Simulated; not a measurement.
# C3H6 (propene): HSE06/cc-pVDZ

What is the electronic atomisation energy of C3H6 (propene) at HSE06/cc-pVDZ? 

Program for the calculation: unnamed code.

## (1) The structure to begin with

C3H6: 9 atoms, total charge 0, spin state singlet. As SMILES, `C=CC`. The shape is that of a PBE0-D4/def2-TZVP optimisation.

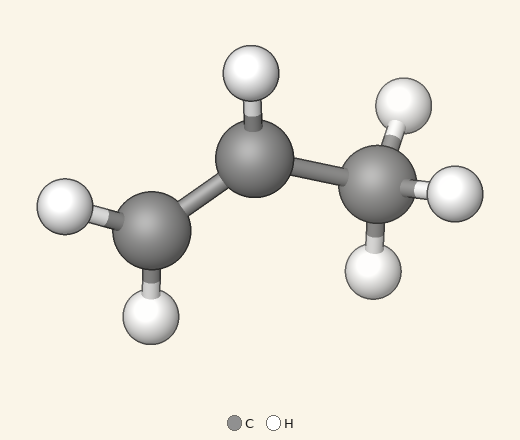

The structure, seen from a chosen angle (carbon grey, hydrogen white).

## (2) A single-point energy at HSE06/cc-pVDZ

Input file job.yaml:

```yaml
basis:
  gaussian:
    orbitals: cc-pVDZ
crystal:
  periodic: [false, false, false]
  atoms:
    - {symbol: C, position_ang: [-1.129400, 0.554100, -0.580200]}
    - {symbol: C, position_ang: [0.157600, 0.266300, -0.447400]}
    - {symbol: C, position_ang: [0.744900, -0.543600, 0.656400]}
    - {symbol: H, position_ang: [-1.864800, 0.202700, 0.137400]}
    - {symbol: H, position_ang: [-1.495500, 1.149800, -1.408200]}
    - {symbol: H, position_ang: [0.857000, 0.641500, -1.192300]}
    - {symbol: H, position_ang: [1.261600, -1.425300, 0.264300]}
    - {symbol: H, position_ang: [1.490400, 0.033400, 1.212800]}
    - {symbol: H, position_ang: [-0.021900, -0.879100, 1.357300]}
output: {orbitals: {seedname: orbitals}}
hamiltonian:
  xc: hse06
accuracy: high
```

Launch:

```
dft run job.yaml --threads 1 --pin off --max-ram 3480MiB --events-out events.jsonl --progress --plain --runs-dir runs
```

What it wrote:

```text
Warning: RAYON_NUM_THREADS=1 ignored (pool sized by the plan → 1); use --threads N
Functional definition: HSE06
  name "HSE06"
  parameter a = 0.25
  parameter omega = 0.11/bohr
  exchange = pbe_x - a*pbe_x_sr(omega) + a*exact_x_sr(omega)
  correlation = pbe_c
1734 factors; integrals over basis functions are off by at most 3.1e-9 eV
88 factors; integrals over basis functions are off by at most 1.3e-9 eV
mean field evaluation 1: about -3198.3701 eV, gradient 4.7e1 eV
mean field evaluation 2: about -3197.1122 eV, gradient 5.1e1 eV
mean field evaluation 4: about -3204.1484 eV, gradient 3.0e0 eV
mean field evaluation 8: about -3204.1641 eV, gradient 2.4e-2 eV
mean field evaluation 16: about -3204.1641 eV, gradient 5.9e-8 eV
mean field -3204.16405668 eV, -117.7508572227 hartree, gradient 9.3e-8 eV, S^2 0.000000; 0 other end points of the search recorded, 0 dependent functions left out
reference -3204.16405972 eV, -117.7508573341 hartree; 12, 12 occupied and 60, 60 virtual orbitals, 1734 factors
Total energy: -3204.16405972 eV, -117.7508573341 hartree
```

Run time: 4.2 s. Hardware: 1 thread of Arm Neoverse V2, shared host; peak memory 0.2 GiB.

## (3) The C atom at the same level

Input file in.yaml:

```yaml
basis:
  gaussian:
    orbitals: cc-pVDZ
crystal:
  periodic: [false, false, false]
  atoms:
    - symbol: C
      position_ang: [0.000000, 0.000000, 0.000000]
total_charge: 0
magnetization:
  spin_polarized: true
  initial_magnetization: 2
hamiltonian:
  xc: hse06
accuracy: high
```

Launch:

```
dft run in.yaml --threads 1 --pin off --max-ram 3480MiB --events-out events.jsonl --progress --plain --runs-dir runs
```

What it wrote:

```text
Warning: RAYON_NUM_THREADS=1 ignored (pool sized by the plan → 1); use --threads N
[... 6 set-up lines as earlier in the session ...]
96 factors; integrals over basis functions are off by at most 1.3e-9 eV
35 factors; integrals over basis functions are off by at most 1.0e-9 eV
mean field evaluation 1: about -1028.4180 eV, gradient 3.5e0 eV
mean field evaluation 2: about -1028.4936 eV, gradient 9.5e-1 eV
mean field evaluation 4: about -1028.4999 eV, gradient 2.5e-1 eV
mean field evaluation 8: about -1028.5004 eV, gradient 2.7e-5 eV
mean field -1028.50036262 eV, -37.7966911837 hartree, gradient 8.8e-8 eV, S^2 2.002551; 0 other end points of the search recorded, 0 dependent functions left out
reference -1028.50036435 eV, -37.7966912472 hartree; 4, 2 occupied and 10, 12 virtual orbitals, 96 factors
Total energy: -1028.50036435 eV, -37.7966912472 hartree
```

It took 0.4 s on 1 thread of Arm Neoverse V2, shared host.

## (4) The H atom at the same level

Input file job.yaml:

```yaml
crystal:
  periodic: [false, false, false]
  atoms:
    - {symbol: H, position_ang: [0.000000, 0.000000, 0.000000]}
basis:
  gaussian:
    orbitals: cc-pVDZ
magnetization:
  spin_polarized: true
  initial_magnetization: 1
hamiltonian:
  xc: hse06
accuracy: high
```

Run the same way, it converges to -0.50000 Eh (log not shown).

## (5) Results

At HSE06/cc-pVDZ:

| quantity | value |
| --- | --- |
| molecule: total energy | -117.75086 Eh |
| molecule: HOMO energy | -6.83 eV |
| molecule: LUMO energy | 0.38 eV |
| molecule: HOMO–LUMO gap | 7.22 eV |
| C atom: total energy | -37.79669 Eh |
| C atom: ⟨S²⟩ | 2.003 |
| H atom: total energy | -0.50000 Eh |
| H atom: ⟨S²⟩ | 0.750 |
| electronic atomisation energy | 37.028 eV |

**Reading.** Taking the molecule apart into free atoms costs 37.03 eV (854 kcal/mol), before zero-point energy and without spin-orbit coupling.
